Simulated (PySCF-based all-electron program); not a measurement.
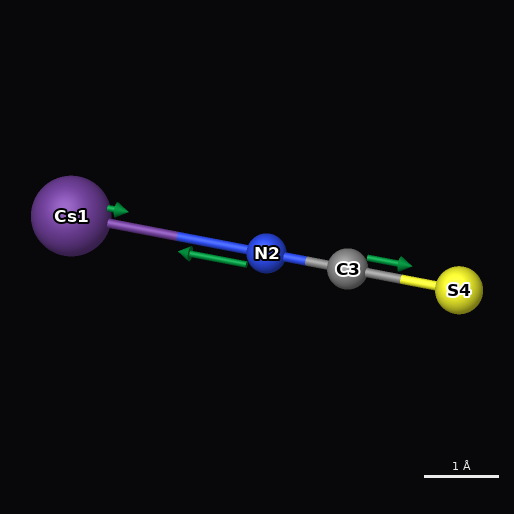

Arrows show the forces on the atoms, 0.5 Å of arrow for 1 eV/Å; forces under a tenth of the largest aren't drawn. Level of theory: PBE, all-electron, scalar-relativistic (Koelling-Harmon), large uncontracted Gaussian sets (PySCF-based all-electron program).

**On which atom is the force largest, and how large is it?**

On N2: 2.01 eV/Å.

**Along which bond is the force strongest?**

N2–C3, now 1.180 Å: the forces push its atoms apart, so a first step downhill lengthens it.

List the force components in the frame of the picture (x right, y up, z towards the viewer), in eV/Å.

```json
{"atom": "Cs1", "Fx": "0.57", "Fy": "−0.11", "Fz": "0.18"}
{"atom": "N2", "Fx": "−1.88", "Fy": "0.36", "Fz": "−0.60"}
{"atom": "C3", "Fx": "1.22", "Fy": "−0.23", "Fz": "0.39"}
{"atom": "S4", "Fx": "0.09", "Fy": "−0.02", "Fz": "0.03"}
```
